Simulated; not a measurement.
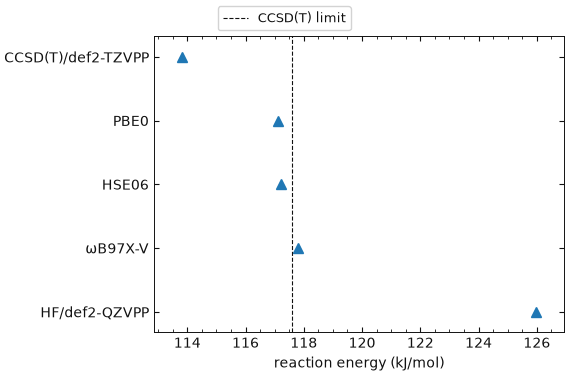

Electronic reaction energy of GeSiNH₆Cl (Cl[SiH2][NH][GeH3]) + CH₄ (C) → CH₉GeNSi (C[SiH2][NH][GeH3]) + HCl (Cl) (SMILES in brackets) at several levels (functionals in def2-TZVPP unless a basis is named), isolated molecules at PBE0-D4 triple-zeta geometries, minima by their frequencies, no zero-point or thermal terms. The line is frozen-core CCSD(T) at the basis limit (MP2 extrapolated from triple and quadruple zeta, plus CCSD(T) less MP2 in a smaller set). No dispersion term is added to PBE0 and HSE06. The distance of CCSD(T)/def2-TZVPP to the limit includes basis error.

What do zero-point energy and temperature add?

Answer. Zero-point change −9.4 kJ/mol; at 298.15 K and 1 bar the CCSD(T) limit plus thermal terms gives an enthalpy of reaction of 109.3 and a free energy of 105.1 kJ/mol (harmonic PBE0-D4 modes, ideal gas).

Which level comes closest to the line (CCSD(T) limit), and which misses most?

Answer. Closest ωB97X-V (117.8 kJ/mol), against 117.6 kJ/mol; farthest HF/def2-QZVPP (126.0 kJ/mol).

Note: no scalar relativity up to krypton; outer-core shells are correlated without core-valence functions, which makes the correlated values less sure; one conformer of each flexible molecule.
